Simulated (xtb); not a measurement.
## CH4BFSSi: frequency calculation (part 1 of 2)

- system: CH4BFSSi, SMILES FB1[SiH2]CS1
- method: GFN2-xTB (xtb 6.7.1 later snapshot)

The geometry was optimised with GFN2-xTB.

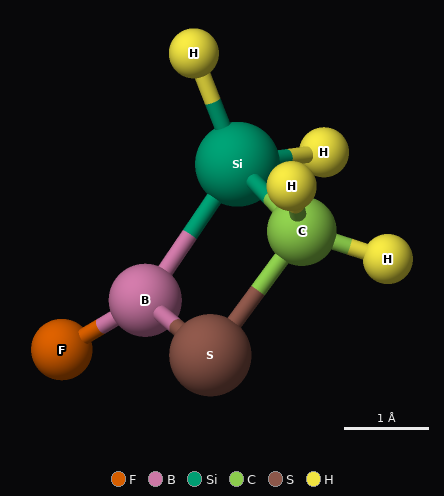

The structure as given in the input (ball-and-stick view, seen at a tilt).

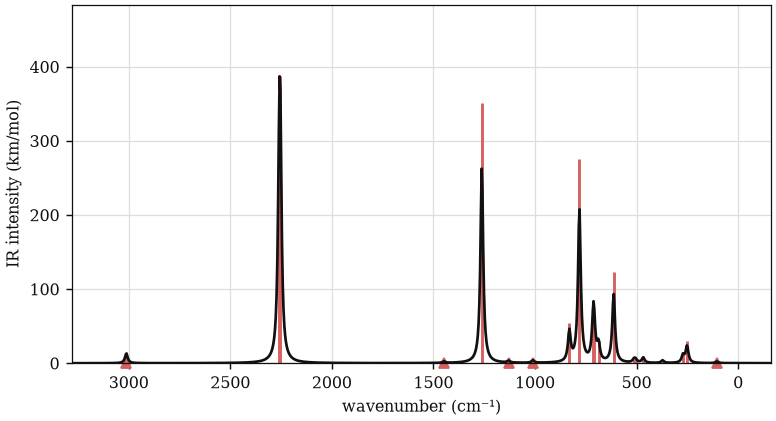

Harmonic infrared spectrum, unscaled: sticks (degenerate modes added up, dark ones marked on the axis) with a Lorentzian envelope of 16 cm⁻¹ full width, scaled to the tallest stick. 21 modes from 104 to 3014 cm⁻¹, none imaginary. The strongest line is at 2254 cm⁻¹ (387 km/mol).

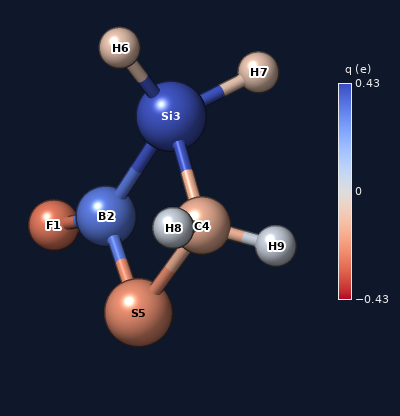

Mulliken charges, as the colour of each atom (ball-and-stick view, seen at a tilt; atoms are numbered from 1 in the order of the input). By element: F −0.27, B +0.32, Si +0.41, C −0.14, S −0.22 and H −0.08 to +0.03 e.

The input and output of the run follow.

### Input (geom.xyz)
```
9

F     -2.248528     1.621075    -0.587475
B     -1.246193     0.779823    -0.391942
Si     0.426274     0.670738     0.655943
C      0.472814    -1.034317    -0.262127
S     -1.110405    -0.814893    -1.191384
H      0.424065     0.444485     2.104392
H      1.618050     1.447305     0.301409
H      0.389875    -1.927314     0.351034
H      1.274048    -1.186891    -0.979839
```

### File input.inp
```
$hess
   step=0.0002
$end
```

Launch command:
```bash
xtb geom.xyz --chrg 0 -I input.inp --hess > xtb.out 2> xtb.err
```

### The program's output
```
* xtb version 6.7.1
   ID    Z sym.   atoms
    1    9 F      1
    2    5 B      2
    3   14 Si     3
    4    6 C      4
    5   16 S      5
    6    1 H      6-9

           -------------------------------------------------
          |                Calculation Setup                |
           -------------------------------------------------

          program call               : xtb geom.xyz --chrg 0 -I input.inp --hess
          coordinate file            : geom.xyz
          omp threads                :                     1

molecular fragmentation (1/2 indicates fragments):
111111211
# atoms in fragment 1/2:     8     1
 fragment masses (1/2) :      104.99        1.01
CMA distance (Bohr)    :   5.138
constraining FC (au)   :  0.0500

           -------------------------------------------------
          |                 G F N 2 - x T B                 |
           -------------------------------------------------

      * Hamiltonian:
        H0-scaling (s, p, d)           1.850000    2.230000    2.230000
        zeta-weighting                 0.500000
      * Dispersion:
        s8                             2.700000
        a1                             0.520000
        a2                             5.000000
        s9                             5.000000
      * Repulsion:
        kExp                           1.500000    1.000000
        rExp                           1.000000
      * Coulomb:
        alpha                          2.000000
        third order                    shell-resolved
        anisotropic                    true
        a3                             3.000000
        a5                             4.000000
        cn-shift                       1.200000
        cn-exp                         4.000000
        max-rad                        5.000000

          ...................................................
          :                      SETUP                      :
          :.................................................:
          :  # basis functions                  36          :
          :  # atomic orbitals                  34          :
          :  # shells                           16          :
          :  # electrons                        28          :
          :  max. iterations                   250          :
          :  Hamiltonian                  GFN2-xTB          :
          :  restarted?                      false          :
          :  GBSA solvation                  false          :
          :  PC potential                    false          :
          :  electronic temp.          300.0000000     K    :
          :  accuracy                    1.0000000          :
          :  -> integral cutoff          0.2500000E+02      :
          :  -> integral neglect         0.1000000E-07      :
          :  -> SCF convergence          0.1000000E-05 Eh   :
          :  -> wf. convergence          0.1000000E-03 e    :
          :  Broyden damping             0.4000000          :
          :  net charge                          0          :
          :  unpaired electrons                  0          :
          ...................................................

 iter      E             dE          RMSdq      gap      omega  full diag
   1    -15.0320348 -0.150320E+02  0.918E+00    3.54       0.0  T
   2    -15.1435281 -0.111493E+00  0.633E+00    2.76       1.0  T
   3    -15.1981977 -0.546695E-01  0.385E+00    3.48       1.0  T
   4    -15.2340186 -0.358209E-01  0.188E+00    3.22       1.0  T
   5    -15.2467844 -0.127658E-01  0.833E-01    3.33       1.0  T
   6    -15.2475100 -0.725555E-03  0.455E-01    3.38       1.0  T
   7    -15.2478982 -0.388221E-03  0.167E-01    3.38       1.0  T
   8    -15.2479417 -0.435045E-04  0.503E-02    3.36       1.0  T
   9    -15.2479373  0.441712E-05  0.495E-02    3.37       1.0  T
  10    -15.2479496 -0.123357E-04  0.995E-03    3.36       3.4  T
  11    -15.2479498 -0.219767E-06  0.221E-03    3.36      15.1  T
  12    -15.2479499 -0.869187E-08  0.174E-03    3.36      19.2  T
  13    -15.2479499 -0.774084E-08  0.396E-04    3.36      84.1  T
  14    -15.2479499 -0.754497E-09  0.559E-05    3.36     596.0  T

   *** convergence criteria satisfied after 14 iterations ***

         #    Occupation            Energy/Eh            Energy/eV
      -------------------------------------------------------------
         1        2.0000           -0.8172369             -22.2381
       ...           ...                  ...                  ...
         8        2.0000           -0.4963841             -13.5073
         9        2.0000           -0.4841072             -13.1732
        10        2.0000           -0.4593602             -12.4998
        11        2.0000           -0.4464000             -12.1472
        12        2.0000           -0.4089651             -11.1285
        13        2.0000           -0.3918526             -10.6629
        14        2.0000           -0.3900132             -10.6128 (HOMO)
        15                         -0.2663766              -7.2485 (LUMO)
        16                         -0.2287577              -6.2248
        17                         -0.1935465              -5.2667
        18                         -0.1634600              -4.4480
        19                         -0.1450918              -3.9481
       ...                                ...                  ...
        34                          0.8077961              21.9813
      -------------------------------------------------------------
                  HL-Gap            0.1236366 Eh            3.3643 eV
             Fermi-level           -0.3281949 Eh           -8.9306 eV

 SCC (total)                   0 d,  0 h,  0 min,  0.007 sec
 SCC setup                      ...        0 min,  0.000 sec (  0.990%)
 Dispersion                     ...        0 min,  0.000 sec (  0.574%)
 classical contributions        ...        0 min,  0.000 sec (  0.113%)
 integral evaluation            ...        0 min,  0.001 sec ( 12.705%)
 iterations                     ...        0 min,  0.004 sec ( 62.252%)
 molecular gradient             ...        0 min,  0.001 sec ( 22.228%)
 printout                       ...        0 min,  0.000 sec (  0.961%)

         :::::::::::::::::::::::::::::::::::::::::::::::::::::
         ::                     SUMMARY                     ::
         :::::::::::::::::::::::::::::::::::::::::::::::::::::
         :: total energy             -15.147277307559 Eh    ::
         :: gradient norm              0.000067941847 Eh/a0 ::
         :: HOMO-LUMO gap              3.364324308151 eV    ::
         ::.................................................::
         :: SCC energy               -15.247945570706 Eh    ::
         :: -> isotropic ES            0.048118614282 Eh    ::
         :: -> anisotropic ES          0.000766288005 Eh    ::
         :: -> anisotropic XC          0.000319334856 Eh    ::
         :: -> dispersion             -0.005885503836 Eh    ::
         :: repulsion energy           0.100668263147 Eh    ::
         :: add. restraining           0.000000000000 Eh    ::
         :: total charge               0.000000000000 e     ::
         :::::::::::::::::::::::::::::::::::::::::::::::::::::

           -------------------------------------------------
          |                Numerical Hessian                |
           -------------------------------------------------
step length          :   0.00020
SCC accuracy         :   0.30000
Hessian scale factor :   1.00000
frozen atoms in %    :   0.00000    0
RMS gradient         :   0.00007
estimated CPU  time      0.00 min

writing file <hessian>, containing the non-mass-weighted Hessian matrix in atomic units (Eₕ/Bohr²).

 projected vibrational frequencies (cm⁻¹)
eigval :       -0.00    -0.00    -0.00     0.00     0.00     0.00
eigval :      104.34   251.45   271.34   371.86   467.26   504.78
eigval :      512.95   612.77   687.21   709.50   712.75   781.41
eigval :      830.88  1010.16  1130.30  1261.77  1447.63  2254.48
eigval :     2259.99  3011.61  3013.65
           -------------------------------------------------
          |                Property Printout                |
           -------------------------------------------------

    * Orbital Energies and Occupations
```

The xtb run behind this (9 atoms in its input) took 0.23 s of wall time on one thread of Arm Neoverse V1. The host was shared with other jobs, which can slow a run.
